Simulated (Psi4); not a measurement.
# Run report: TaF₅ (charge +1), single-point calculation

TaF₅, charge +1, multiplicity 2, computed with B2PLYP/def2-SVP, UKS (Psi4 1.11).

The run did not end well. The geometry is that of the parent species in another charge or spin state. The geometry comes from this level: PBE0-D4/def2-TZVP.

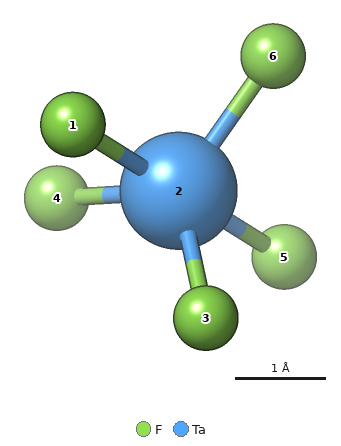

Fig. 1: The structure (ball-and-stick view, seen at a tilt; atoms are numbered from 1 in the order of the input). Sticks mark near contacts. Bond lengths as drawn: F–Ta 1.85 to 1.88 Å.

The input (f5ta.in)
```
memory 2200 MB

molecule system {
  1 2
  F
  Ta 1 1.875655
  F 2 1.846017 1 90.00452
  F 2 1.846006 3 119.99813 1 -90.00423
  F 2 1.875656 4 90.00129 1 -179.98803
  F 2 1.84602 4 119.99062 5 89.99406
  symmetry c1
  no_reorient
  no_com
}

set reference uks
set puream true
set e_convergence 1e-09
set d_convergence 1e-08
set scf_type pk
set dft_radial_points 99
set dft_spherical_points 590
set num_frozen_docc 5
set maxiter 100

result, w = energy('b2plyp/def2-SVP', return_wfn=True)
print_variables()
```

Hardware: 1 thread of Intel Xeon @ 2.90GHz (Ice Lake), 64 GiB of memory available, shared host.

Launched with:
```bash
psi4 -i f5ta.in -o f5ta.out -n 1
```

Log
```
Psi4 1.11 release

   => Loading Basis Set <=

    Name: DEF2-SVP
    Role: ORBITAL
    Keyword: BASIS

    !!!  WARNING: ECP capability is in beta. Please check occupations closely.  !!!

         ---------------------------------------------------------
                                   SCF
                              UKS Reference
                        1 Threads,   2098 MiB Core
         ---------------------------------------------------------

  ==> Geometry <==

    Molecular point group: c1
    Full point group: C1

    Geometry (in Angstrom), charge = 1, multiplicity = 2:

       Center              X                  Y                   Z               Mass
    ------------   -----------------  -----------------  -----------------  -----------------
         F            0.000005027162    -0.000038072926    -1.875655064328    18.998403162730
         TA           0.000005027162    -0.000038072926    -0.000000064328   180.947995800000
         F            0.000005027162    -1.846055067182     0.000145565889    18.998403162730
         F            1.598723238147     0.922912755588     0.000045154366    18.998403162730
         F           -0.000267252098     0.000257204356     1.875655892667    18.998403162730
         F           -1.598513920969     0.923285801148    -0.000190935908    18.998403162730

  Running in c1 symmetry.

  Rotational constants: A =      0.08679  B =      0.07305  C =      0.07304 [cm^-1]
  Rotational constants: A =   2602.00846  B =   2189.90185  C =   2189.67077 [MHz]
  Nuclear repulsion =  316.002977635872980

  Charge       = 1
  Multiplicity = 2
  Electrons    = 57
  Nalpha       = 29
  Nbeta        = 28

  ==> Algorithm <==

  SCF Algorithm Type is PK.
  DIIS enabled.
  MOM disabled.
  Fractional occupation disabled.
  Guess Type is SAD.
  Energy threshold   = 1.00e-09
  Density threshold  = 1.00e-08
  Integral threshold = 1.00e-12

  ==> Primary Basis <==

  Basis Set: DEF2-SVP
    Blend: DEF2-SVP
    Number of shells: 42
    Number of basis functions: 102
    Number of Cartesian functions: 112
    Spherical Harmonics?: true
    Max angular momentum: 3

  Core potential: DEF2-SVP
    Number of shells: 4
    Number of ECP primitives: 10
    Number of ECP core electrons: 60
    Max angular momentum: 3

  ==> DFT Potential <==

   => LibXC <=

    Version 7.1.2

   => Composite Functional: B2PLYP <=

    B2PLYP Double Hybrid Exchange-Correlation Functional

    Deriv               =              1
    GGA                 =           TRUE
    Meta                =          FALSE

    Exchange Hybrid     =           TRUE
    MP2 Hybrid          =           TRUE

   => Exchange Functionals <=

    0.4700     XC_GGA_X_B88

   => Exact (HF) Exchange <=

    0.5300               HF

   => Correlation Functionals <=

    0.7300     XC_GGA_C_LYP

   => MP2 Correlation <=

    0.2700       MP2

   => LibXC Density Thresholds  <==

    XC_GGA_C_LYP:  1.00E-14
    XC_GGA_X_B88:  1.00E-15

   => Molecular Quadrature <=

    Radial Scheme          =       TREUTLER
    Pruning Scheme         =           NONE
    Nuclear Scheme         =       TREUTLER

    Blocking Scheme        =         OCTREE
    BS radius alpha        =              1
    Pruning alpha          =              1
    Radial Points          =             99
    Spherical Points       =            590
    Total Points           =         337224
    Total Blocks           =           2505
    Max Points             =            256
    Max Functions          =             99
    Weights Tolerance      =       1.00E-15

  ==> Integral Setup <==

  Using in-core PK algorithm.
   Calculation information:
      Number of atoms:                   6
      Number of AO shells:              42
      Number of primitives:             79
      Number of atomic orbitals:       112
      Number of basis functions:       102

      Integral cutoff                 1.00e-12
      Number of threads:                 1

  Performing in-core PK
  Using 27599262 doubles for integral storage.
  We computed 326967 shell quartets total.
  Whereas there are 408156 unique shell quartets.

  ==> DiskJK: Disk-Based J/K Matrices <==

    J tasked:                  Yes
    K tasked:                  Yes
    wK tasked:                  No
    Memory [MiB]:              883
    Schwarz Cutoff:          1E-12

  Cached 100.0% of DFT collocation blocks in 0.674 [GiB].

  Minimum eigenvalue in the overlap matrix is 1.1218622846E-02.
  Reciprocal condition number of the overlap matrix is 2.8902139695E-03.
    Using symmetric orthogonalization.

  ==> Pre-Iterations <==

  SCF Guess: Superposition of Atomic Densities via on-the-fly atomic UHF (no occupation information).

   -------------------------
    Irrep   Nso     Nmo
   -------------------------
     A        102     102
   -------------------------
    Total     102     102
   -------------------------

  ==> Iterations <==

                        Total Energy        Delta E     RMS |[F,P]|

   @UKS iter SAD:  -553.64332843236343   -5.53643e+02   0.00000e+00
   @UKS iter   1:  -554.31219708300182   -6.68869e-01   9.38219e-03 ADIIS/DIIS
   @UKS iter   2:  -552.89869139277459    1.41351e+00   2.22489e-02 ADIIS/DIIS
   @UKS iter   3:  -554.68958688892462   -1.79090e+00   2.47126e-03 ADIIS/DIIS
   @UKS iter   4:  -554.70791423135620   -1.83273e-02   1.10976e-03 ADIIS/DIIS
   @UKS iter   5:  -554.71311874755213   -5.20452e-03   1.52048e-04 ADIIS/DIIS
   @UKS iter   6:  -554.71351662852169   -3.97881e-04   1.20689e-04 ADIIS/DIIS
   @UKS iter   7:  -554.71364697588194   -1.30347e-04   7.33814e-05 DIIS
   @UKS iter   8:  -554.71373301767585   -8.60418e-05   3.09204e-05 DIIS
   @UKS iter   9:  -554.71377139245931   -3.83748e-05   2.28773e-05 DIIS
[... 81 lines of further cycles ...]
   @UKS iter  91:  -554.71425220895662   -4.09732e-06   2.21190e-05 DIIS
   @UKS iter  92:  -554.71418171205232    7.04969e-05   2.76578e-05 DIIS
   @UKS iter  93:  -554.71420816443140   -2.64524e-05   2.46996e-05 DIIS
   @UKS iter  94:  -554.71417582363665    3.23408e-05   3.71442e-05 DIIS
   @UKS iter  95:  -554.71419266316514   -1.68395e-05   2.81029e-05 DIIS
   @UKS iter  96:  -554.71423223394345   -3.95708e-05   2.56547e-05 DIIS
   @UKS iter  97:  -554.71422074616942    1.14878e-05   2.62449e-05 DIIS
   @UKS iter  98:  -554.71423920905283   -1.84629e-05   2.46189e-05 DIIS
   @UKS iter  99:  -554.71424028995568   -1.08090e-06   2.51336e-05 DIIS
   @UKS iter 100:  -554.71425060884644   -1.03189e-05   2.54664e-05 DIIS

PsiException: Could not converge SCF iterations in 100 iterations.

  Failed to converge.

psi4.driver.p4util.exceptions.SCFConvergenceError: Could not converge SCF iterations in 100 iterations.

Printing out the relevant lines from the Psithon --> Python processed input file:
    core.set_global_option("SCF_TYPE", "pk")
    core.set_global_option("DFT_RADIAL_POINTS", 99)
    core.set_global_option("DFT_SPHERICAL_POINTS", 590)
    core.set_global_option("NUM_FROZEN_DOCC", 5)
    core.set_global_option("MAXITER", 100)
--> result, w = energy('b2plyp/def2-SVP', return_wfn=True)
    print_variables()

!-------------------------------------------------------!
!                                                       !
!  Could not converge SCF iterations in 100 iterations. !
!                                                       !
!-------------------------------------------------------!

    Psi4 run time: 0:01:45.50
```

Outcome

- outcome: not converged
- wall time: 1.8 min
- peak memory: 1.1 GiB

Diagnosis

The run did not converge: “Could not converge SCF iterations in 100 iterations.” Its last values are not results.
